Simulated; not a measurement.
# I(V) of Al(100) / 3.5 Å vacuum / Ag(100)

Aim: the current through Al(100) / 3.5 Å vacuum / Ag(100) against voltage, with the density solved under bias.

Program: an electronic-structure code. Level of theory: plane-wave DFT, LDA, PAW files; density and current solved under bias between two reservoirs (Landauer), atoms on ideal sites; PAW set soft_1. Results are calculated unless marked as measured.

**1. The starting structure**

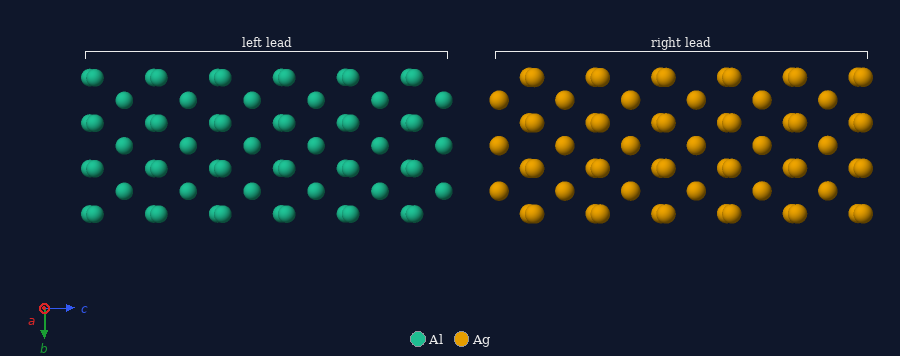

The starting structure, seen from the side, with the c axis across the page (aluminium teal, silver orange). 1×3×1 cells are drawn. Some periodic images of atoms are drawn too.

The cell holds 24 atoms: 12 Al and 12 Ag. Cell: a = 2.862 Å, b = 2.862 Å, c = 62.664 Å, α = 90.0°, β = 90.0°, γ = 90.0°. It derives from Al and Ag. Regions: left lead, 12 atoms (12 Al); right lead, 12 atoms (12 Ag). Vacuum lies along c.

**2. Current against voltage**

The density is solved on a 7×7 mesh with one point along the slab's normal, since vacuum closes the cell; the transmission takes a finer 14×14 mesh, because tunnelling weighs small parts of the zone. The current is taken at 300 K, and the energy step of 0.036 eV resolves that Fermi function; the density is filled with the wider smearing of 0.1 eV, which the coarser mesh needs. The outer part of each lead acts as a reservoir. Both signs of the bias are run because the two electrodes differ.

input.yaml

```yaml
crystal:
  lattice:
    - [2.862347037, 0.0, 0.0]
    - [0.0, 2.862347037, 0.0]
    - [0.0, 0.0, 62.6644411336]
  atoms:
    - { symbol: Al, position: [0.0, 0.0, 0.1117060948] }
    - { symbol: Al, position: [0.5, 0.5, 0.1440048748] }
    - { symbol: Al, position: [0.0, 0.0, 0.1763036548] }
    - { symbol: Al, position: [0.5, 0.5, 0.2086024349] }
    - { symbol: Al, position: [0.0, 0.0, 0.2409012149] }
    - { symbol: Al, position: [0.5, 0.5, 0.2731999949] }
    - { symbol: Al, position: [0.0, 0.0, 0.305498775] }
    - { symbol: Al, position: [0.5, 0.5, 0.337797555] }
    - { symbol: Al, position: [0.0, 0.0, 0.370096335] }
    - { symbol: Al, position: [0.5, 0.5, 0.4023951151] }
    - { symbol: Al, position: [0.0, 0.0, 0.4346938951] }
    - { symbol: Al, position: [0.5, 0.5, 0.4669926751] }
    - { symbol: Ag, position: [0.5, 0.5, 0.5228457225] }
    - { symbol: Ag, position: [0.0, 0.0, 0.5560682846] }
    - { symbol: Ag, position: [0.5, 0.5, 0.5892908466] }
    - { symbol: Ag, position: [0.0, 0.0, 0.6225134087] }
    - { symbol: Ag, position: [0.5, 0.5, 0.6557359708] }
    - { symbol: Ag, position: [0.0, 0.0, 0.6889585328] }
    - { symbol: Ag, position: [0.5, 0.5, 0.7221810949] }
    - { symbol: Ag, position: [0.0, 0.0, 0.755403657] }
    - { symbol: Ag, position: [0.5, 0.5, 0.788626219] }
    - { symbol: Ag, position: [0.0, 0.0, 0.8218487811] }
    - { symbol: Ag, position: [0.5, 0.5, 0.8550713432] }
    - { symbol: Ag, position: [0.0, 0.0, 0.8882939052] }
kpoints:
  mp_grid: { grid: [7, 7, 1] }
hamiltonian:
  xc: lda
  pseudopotentials: { kind: paw, paw: { folder: soft_1 }, xc_functional: pbe }
scf:
  occupations: { method: fermi_dirac, width: 0.1 }
  max_iter: 80
output:
  current_voltage:
    leads: [[5, 7], [17, 19]]
    bias: [0.8, -0.8, 1.6, -1.6]
    kmesh: [14, 14]
    de: 0.036
    electrode_ends: [11, 12]
  write_potential: true
  write_density: true
  volumetric_format: npy
  elf: true
```

Run with:

```
> dft run input.yaml --threads 4 --pin off --max-ram 15360MiB --backend cpu --events-out ev --progress --plain --runs-dir out
```

Numbers of over 12 decimals in the logs are rounded to 6 here.

Log:

```text
Engine: dft, x86_64-unknown-linux-gnu
Pseudopotentials: kind: paw
Pseudopotential: Al, paw, valence charge 3, recommended cutoff 420 eV (normal), soft_1/Al.paw
Pseudopotential: Ag, paw, valence charge 19, recommended cutoff 420 eV (normal), soft_1/Ag.paw
Functional definition: SPW92
  exchange = slater_x
  correlation = pw_c
Crystal: 24 atoms, lattice volume = 513.412 Å³
Basis set: ecut = 420 eV, 10061 PW (Γ)
Bands: 159, of which v1, the nominal top of the filled ones, is band 132 counted from 1 (131 counted from 0)
Symmetry: 8 space group operations
Space group: P4mm (ITA 99), of the structure as read, at distance tolerance 8.0e-5 Å
k-points: 10 of 49
Non-local potential: Al, projectors of the file, l = 0: 2, l = 1: 2, l = 2: 1
Non-local potential: Ag, projectors of the file, l = 0: 3, l = 1: 2, l = 2: 2, l = 3: 1
PAW form: soft (Blöchl's): semilocal exchange-correlation on the pseudo side does not see the compensation charge
PAW frozen core: Al, regenerated for the run's functional, and the local potential with it (the file was generated under x = pbe(κ = 0.804, μ = 0.219515), c = pbe(β = 0.066725))
PAW frozen core: Ag, regenerated for the run's functional, and the local potential with it (the file was generated under x = pbe(κ = 0.804, μ = 0.219515), c = pbe(β = 0.066725))
PAW one-centre angular grid: Al, 110 points (default); XC on 64 Gauss nodes
PAW one-centre angular grid: Ag, 590 points (default); XC on 64 Gauss nodes
Initial density: superposition of atomic densities (neutral atoms: chi_scale 0, normalization atom)
Initial wavefunctions: pseudopotential atomic-orbital guess
Functional: x = slater, c = lda
SCF iter   1: F=—  HF=-95660.231947 eV  |F-HF|=—  |Δ(HF+E_count)|=         —  Δρ=7.09e-2  dr2=1.49e3  ethr=3.10e-3  ⟨swp⟩=7.3  Hψ=6530  notcnv=0  defer=27
preconditioner: auto → LDOS  [metal: Δε(μ)=0.014 eV  Ē_g=6.177 eV  σ=0.100 eV  W_gap=0.04  n_scr=132 (ndim 8)  ℏωp=21.2 eV  f_vac=0.173  D(μ)=10.45/eV (n_scr^D=38)  β→1.0]
SCF iter   2: F=—  HF=-95656.480374 eV  |F-HF|=—  |Δ(HF+E_count)|=    3.75e0  Δρ=5.73e-2  dr2=2.86e2  ethr=3.10e-3  ⟨swp⟩=3.2  Hψ=3926  notcnv=0  defer=70
SCF iter   3: F=—  HF=-95651.879385 eV  |F-HF|=—  |Δ(HF+E_count)|=    4.60e0  Δρ=2.37e-2  dr2=1.37e2  ethr=3.10e-3  ⟨swp⟩=2.2  Hψ=3338  notcnv=0  defer=76
SCF iter   4: F=—  HF=-95650.931045 eV  |F-HF|=—  |Δ(HF+E_count)|=   9.48e-1  Δρ=4.44e-3  dr2=1.26e1  ethr=3.10e-3  ⟨swp⟩=2.3  Hψ=2421  notcnv=0  defer=77
SCF iter   5: F=—  HF=-95650.843881 eV  |F-HF|=—  |Δ(HF+E_count)|=   8.72e-2  Δρ=2.68e-3  dr2=1.30e0  ethr=3.10e-3  ⟨swp⟩=1.5  Hψ=1842  notcnv=0  defer=69
SCF iter   6: F=—  HF=-95650.830925 eV  |F-HF|=—  |Δ(HF+E_count)|=   1.30e-2  Δρ=8.57e-4  dr2=3.09e-1  ethr=4.94e-4  ⟨swp⟩=1.2  Hψ=1506  notcnv=0  defer=83
SCF iter   7: F=—  HF=-95650.829097 eV  |F-HF|=—  |Δ(HF+E_count)|=   1.83e-3  Δρ=2.06e-4  dr2=1.08e-2  ethr=1.17e-4  ⟨swp⟩=1.7  Hψ=1610  notcnv=0  defer=83
SCF iter   8: F=—  HF=-95650.827794 eV  |F-HF|=—  |Δ(HF+E_count)|=   1.30e-3  Δρ=7.63e-5  dr2=5.31e-4  ethr=4.07e-6  ⟨swp⟩=2.0  Hψ=2348  notcnv=0  defer=83
SCF iter   9: F=—  HF=-95650.827795 eV  |F-HF|=—  |Δ(HF+E_count)|=   1.40e-6  Δρ=3.44e-5  dr2=2.17e-4  ethr=2.01e-7  ⟨swp⟩=1.1  Hψ=1503  notcnv=0  defer=83
SCF iter  10: F=—  HF=-95650.827823 eV  |F-HF|=—  |Δ(HF+E_count)|=   2.74e-5  Δρ=8.92e-6  dr2=2.48e-6  ethr=8.22e-8  ⟨swp⟩=1.2  Hψ=1504  notcnv=0  defer=83
SCF iter  11: F=—  HF=-95650.827813 eV  |F-HF|=—  |Δ(HF+E_count)|=   9.22e-6  Δρ=9.32e-6  dr2=5.36e-7  ethr=9.39e-10  ⟨swp⟩=2.4  Hψ=2441  notcnv=0  defer=83
SCF iter  12: F=-95650.827813 eV  HF=-95650.827813 eV  |F-HF|=8.77e-8  |Δ(HF+E_count)|=   1.07e-7  Δρ=4.55e-6  dr2=9.23e-8  ethr=3.79e-11  ⟨swp⟩=15.4  Hψ=7841  notcnv=0
SCF 1 converged in 12 iterations: F = -95650.827813 eV  dr2 = 9.23e-8
[...]
bias +0 V, iteration  1: dr2 1.58e-1 eV, mean Fermi level 8.7207 eV
bias +0 V, iteration  2: dr2 3.34e-3 eV, mean Fermi level 8.7196 eV
bias +0 V, iteration  3: dr2 5.53e-4 eV, mean Fermi level 8.7203 eV
bias +0 V, iteration  4: dr2 3.96e-5 eV, mean Fermi level 8.7203 eV
bias +0 V, iteration  5: dr2 2.32e-6 eV, mean Fermi level 8.7203 eV
bias +0 V, iteration  6: dr2 1.98e-7 eV, mean Fermi level 8.7203 eV
bias +0 V, iteration  7: dr2 2.05e-8 eV, mean Fermi level 8.7203 eV
bias +0.8 V, iteration  1: dr2 9.64e1 eV, mean Fermi level 8.6069 eV
bias +0.8 V, iteration  2: dr2 1.24e1 eV, mean Fermi level 8.6535 eV
bias +0.8 V, iteration  3: dr2 9.32e-2 eV, mean Fermi level 8.6950 eV
bias +0.8 V, iteration  4: dr2 3.48e-3 eV, mean Fermi level 8.6948 eV
bias +0.8 V, iteration  5: dr2 1.31e-4 eV, mean Fermi level 8.6960 eV
bias +0.8 V, iteration  6: dr2 5.41e-5 eV, mean Fermi level 8.6963 eV
bias +0.8 V, iteration  7: dr2 8.35e-6 eV, mean Fermi level 8.6962 eV
[...]
bias -1.6 V, iteration  5: dr2 4.72e-5 eV, mean Fermi level 8.7684 eV
bias -1.6 V, iteration  6: dr2 6.06e-6 eV, mean Fermi level 8.7684 eV
bias -1.6 V, iteration  7: dr2 1.02e-6 eV, mean Fermi level 8.7684 eV
bias -1.6 V, iteration  8: dr2 1.18e-7 eV, mean Fermi level 8.7684 eV
bias -1.6 V, iteration  9: dr2 2.46e-8 eV, mean Fermi level 8.7684 eV
transmission: 109 of 1080 steps passed
transmission: 221 of 1080 steps passed
[...]
transmission: 1080 of 1080 steps passed
WARN: The output density's exchange-correlation potential varies sharply where the density is thin. Do not read a vacuum level from v_tot or v_xc, or from such a field of the output density. On a cell that repeats whose density bears no net charge and no dipole along the vacuum's axis use v_es (v_loc + v_h of the components); under efield.dipole_correction with no amplitude use v_es + v_field, which holds any externa [...]
SCF converged after 12 iterations
Free energy (F): -95650.827813 eV
Harris-Foulkes:  -95650.827813 eV  (|F-HF|=8.77e-8)
Internal energy: -95650.577615 eV  (E = F + TS)
E sigma→0 (E₀):  -95650.702714 eV
Entropy (-TS):   -0.250198 eV (-10.425 meV/atom)
Fermi energy:    8.722292 eV
--- Per-component energies (eV) ---
  E_band       = -4579.259925
  E_kinetic    = 5873.099617
  E_local      = -1681251.010945  (includes V_loc(G=0)·N_el)
  E_nonlocal   = 593.318809
  E_hartree    = 839516.001017
  E_xc         = -2339.131971
  E_vxc        = -2758.345370  (∫ρ·V_xc dr)
  E_paw        = -51224.545147  (= ΣΔE_a)
  E_vpaw       = -6068.378855  (= ΣTr[D̂ρ^β])
  E_aug_tail   = 0.004239  (compensation charges beyond the density's cutoff)
  E_ewald      = 793172.320472
  E_core_change = 9.366294  (= ΣΔE_core)
  E_smearing   = -0.250198  (= −TS)
  E_closure    = -0.000000  (closes the sum)
  Σ components = -95650.827813   (vs F -95650.827813, Δ=0.00e0)
--- Band table (eV; the first three rows and the last of 10) ---
  k-point 0: bands = [... 128 lower, 6.2756, 6.9233, 7.7778, 8.1834, 8.8625, 9.3564, 9.8230, 10.1990, ... 23 higher]
  k-point 1: bands = [... 128 lower, 6.9653, 7.7284, 8.3826, 8.8027, 9.5249, 9.9736, 10.3208, 10.4872, ... 23 higher]
  k-point 2: bands = [... 128 lower, 7.0573, 7.2479, 7.4464, 7.6100, 7.9442, 8.1848, 8.5302, 9.0657, ... 23 higher]
  k-point 9: bands = [... 128 lower, 8.7240, 9.1874, 9.2929, 9.3555, 9.3569, 9.3948, 9.4617, 9.6444, ... 23 higher]
--- Current–voltage curve ---
  leads      : [5, 7] from 7.00 to 29.26 and [17, 19] from 32.76 to 55.66 Å, reservoirs outside 21.17 and 41.09
  electrodes : end at 29.26 and 32.76 Å
  density    : 205 bands, filled at a thermal energy of 1.000e-1 eV; current at 300 K
  bias (V)   current (A)   every other point   every other energy   edges, levels   drop (V)   electrons moved   misfit (meV)   iterations
        +0      0.0000e0            0.0000e0             0.0000e0        0.0000e0     +0.000            0.00e0          103.4   7
      +0.8     2.0434e-5           2.1977e-5            2.0429e-5      5.7904e-10     +0.528           1.27e-2          127.5   9
      -0.8    -2.0191e-5          -2.3582e-5           -2.0209e-5       9.0590e-9     -0.488          -1.01e-2           79.8   8
      +1.6     4.0946e-5           4.2811e-5            4.0954e-5       3.3350e-9     +0.971           2.18e-2          178.0   8
      -1.6    -4.1249e-5          -4.4514e-5           -4.1248e-5       2.4531e-9     -1.021          -2.15e-2           93.6   9
  At 0 V the conductance is 2.5058e-5 S, 3.0585e14 S/m².
```

Run time: 6 min. Hardware: 4 threads of Intel Xeon Platinum 8488C (Sapphire Rapids), shared host; peak memory 2.9 GiB.

Reading the cycles: dr2 is the Hartree energy of the density residual (eV), the measure of convergence; HF is the Harris–Foulkes estimate of the energy, which meets the free energy F at convergence.

This step gave:

| Item | Value |
| --- | --- |
| free energy | -95650.8278 eV |
| energy at zero smearing | -95650.7027 eV |
| Fermi energy | 8.722 eV |
| conductance at 0 V | 3.06e14 S/m² |
| conductance at 0 V per cell | 0.3234 G₀ |
| current at 0.8 V | 2.04e-5 A |
| voltage drop at 0.8 V | 0.5278 V |
| current at -0.8 V | -2.02e-5 A |
| voltage drop at -0.8 V | -0.4876 V |
| current at 1.6 V | 4.09e-5 A |
| voltage drop at 1.6 V | 0.9709 V |
| current at -1.6 V | -4.12e-5 A |
| voltage drop at -1.6 V | -1.021 V |
| cell area | 8.193 Å² |
| I/V at the lowest positive bias, per cell | 0.3297 G₀ |

Cell area 8.193 Å². Current through one cell, I against bias:

```
bias (V)  current through one cell, I (μA)
   -1.60                             -41.2
   -0.80                             -20.2
    0.00                                 0
    0.80                              20.4
    1.60                              40.9
```

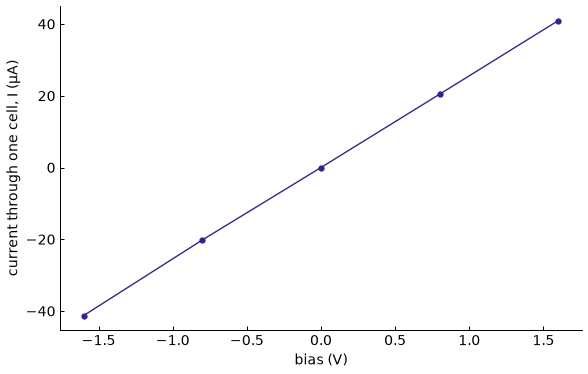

Current through one cell, I against bias.

Curves for up to five of the biases; the window between the two Fermi levels is ±V/2. The transmission per spin, zone mean by energy, zero at the mean Fermi level; read off at these points:

```
energy (eV)    0 V  0.8 V  -0.8 V  1.6 V  -1.6 V
      -1.00      -      -       -  0.252   0.216
      -0.80      -      -       -  0.225   0.230
      -0.60      -  0.267   0.264  0.267   0.253
      -0.40      -  0.284   0.271  0.293   0.288
      -0.20  0.302  0.314   0.303  0.314   0.319
       0.00  0.321  0.334   0.313  0.331   0.327
       0.11  0.345  0.333   0.353  0.352   0.356
       0.20  0.360  0.337   0.352  0.371   0.375
       0.40      -  0.388   0.357  0.366   0.382
       0.54      -  0.408   0.404  0.367   0.397
       0.60      -  0.380   0.403  0.382   0.403
       0.80      -      -       -  0.411   0.422
       1.00      -      -       -  0.405   0.445
```

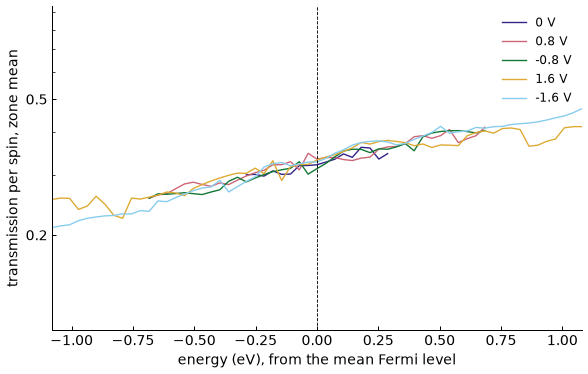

Transmission per spin, zone mean, plotted against energy.

Open channels of the leads at 0 V, zone mean against energy, zero at the Fermi level:

```
energy (eV)  channels left  channels right
     -0.288           1.62           0.883
     -0.252           1.64           0.883
     -0.216           1.56           0.883
     -0.180           1.60           0.923
     -0.144           1.60           0.923
     -0.108           1.62           0.883
     -0.072           1.66           0.883
     -0.036           1.68           0.883
      0.000           1.70           0.883
      0.036           1.58           0.883
      0.072           1.70           0.883
      0.108           1.70           0.903
      0.144           1.70           0.883
      0.180           1.68           0.923
      0.216           1.72           0.923
      0.252           1.63           0.923
      0.288           1.63           0.923
```

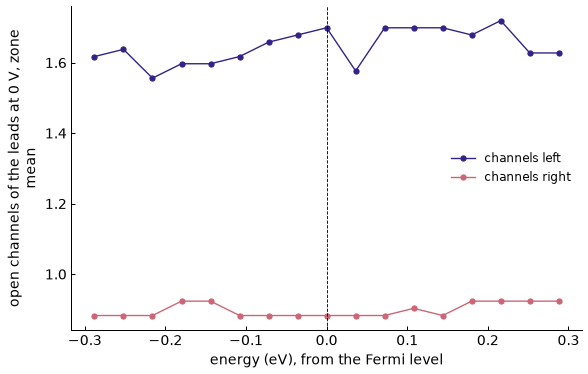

Open channels of the leads at 0 V, zone mean, plotted against energy.

Table of Hartree potential energy less that at 0 V, planar mean by z:

```
z (Å)  0.8 V (eV)  -0.8 V (eV)  1.6 V (eV)  -1.6 V (eV)
    0     -0.0166       0.0083     -0.0519       0.0273
   10       0.363       -0.352       0.719       -0.701
   20       0.292       -0.268       0.572       -0.555
   30       0.213       -0.175       0.388       -0.384
   40      -0.234        0.208      -0.389        0.449
   50      -0.353        0.366      -0.731        0.720
   60      -0.207        0.218      -0.448        0.435
```

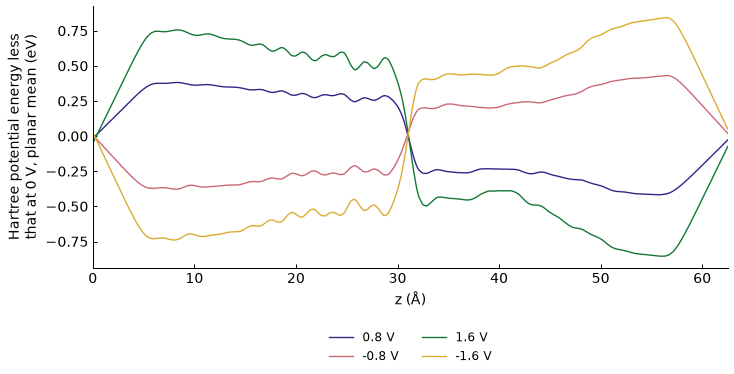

Hartree potential energy less that at 0 V, planar mean, plotted against z.

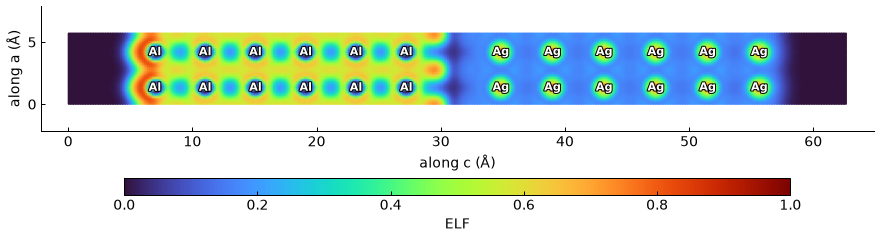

ELF in the ca plane at fractional y = 0.000, with atoms of Al and Ag within 0.2 Å of it. It is the smooth field of the valence electrons, not physical close to the nuclei. The map starts off the cell's origin, so that atoms lie inside it.

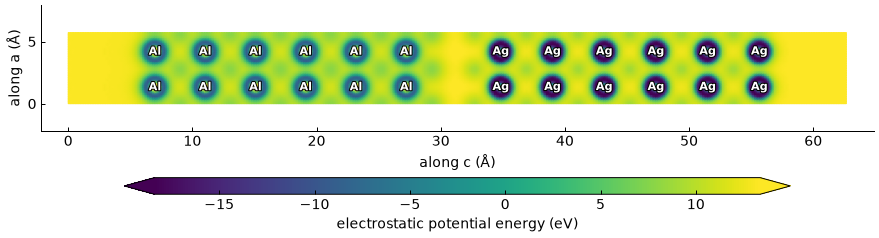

Electrostatic potential energy in the ca plane at fractional y = 0.000, with atoms of Al and Ag within 0.2 Å of it. With pseudopotentials it is smooth inside the atoms' cores, unlike the true potential. The map starts off the cell's origin, so that atoms lie inside it.

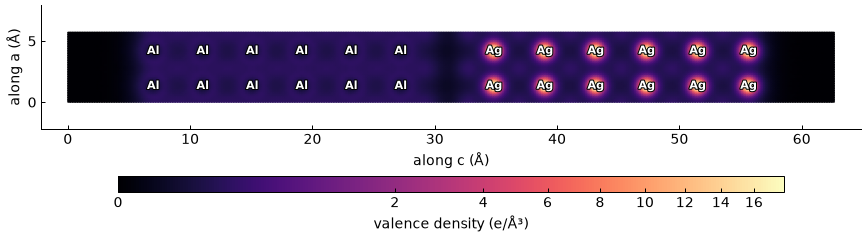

Valence density in the ca plane at fractional y = 0.000, with atoms of Al and Ag within 0.2 Å of it. It is the smooth field of the valence electrons, not physical close to the nuclei. The map starts off the cell's origin, so that atoms lie inside it. The colour scale is stretched toward low values.

The biased cycles converged, and the potential of a lead differs from one period to the next by at most 178 meV, more than the few hundredths of an eV wanted.

By hand: at 1.6 V the transmission averages 0.330 per spin between −V/2 and V/2, so I ≈ G0 T V = 7.748×10⁻⁵ S × 0.330 × 1.6 V = 4.1e-5 A, against 4.1e-5 A from the program's sum.

**3. Differences of the sweep**

This step: plane-wave DFT, LDA, PAW files; density and current solved under bias between two reservoirs (Landauer), differences of the sweep; PAW set soft_1.

The dI/dV by differences by bias:

```
bias (V)  dI/dV by differences (G0 a cell)
  -1.200                             0.340
  -0.400                             0.326
   0.400                             0.330
   1.200                             0.331
```

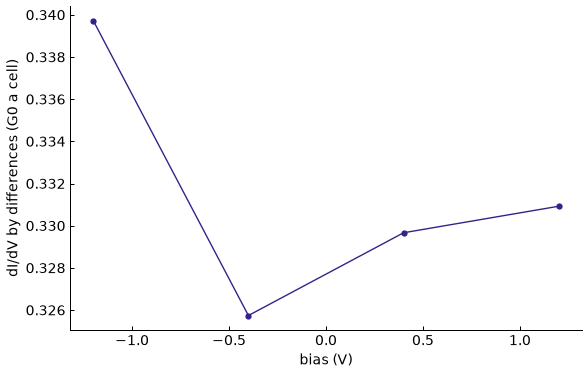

dI/dV by differences against bias.

Rectification, by row:

```
|V| (V)  I(+V) / |I(-V)|
    0.8            1.012
    1.6           0.9927
```

**4. Outcome**

```
conductance at 0 V        : 3.1e14 S/m²
current density at -1.6 V : -5.03e14 A/m²
current density at -0.8 V : -2.46e14 A/m²
current density at 0.8 V  : 2.49e14 A/m²
current density at 1.6 V  : 5.00e14 A/m²
voltage drop at 1.6 V     : 0.971 V
```

**Reading.** The junction passes 5.0e14 A/m² at 1.6 V and has a conductance of 3.1e14 S/m² at 0 V. With 0.32 G0 per surface cell the junction lies between tunnelling and contact. 60.7 % of the bias falls between the cuts in the two leads at 1.6 V, the rest at the reservoirs. From 0.8 to 1.6 V in size, I/V changes by a factor of 1.0 on the positive branch (near linear) and 1.0 on the negative one (near linear). At ±1.6 V the two directions differ by 0.74 % (4.0 % on the half mesh), too little to show a rectification. The leads' potential fails to repeat by up to 178 meV, more than the few hundredths of an eV wanted. On every other k-point the current differs by up to 17 % (at -0.8 V), so the mesh isn't converged. Ag(100) is compressed by 0.94 % in plane to fit Al(100), at its own atomic volume.

[Logs are printed without paths, hosts, clocks, repeated set-up lines and the standing remarks that a program may print on its own settings, such as how far it seeks lower states.]

[Hosts, paths, dates, database ids (printed as entryN), source tags and the programs' standing remarks are cut or masked in the printed files.]
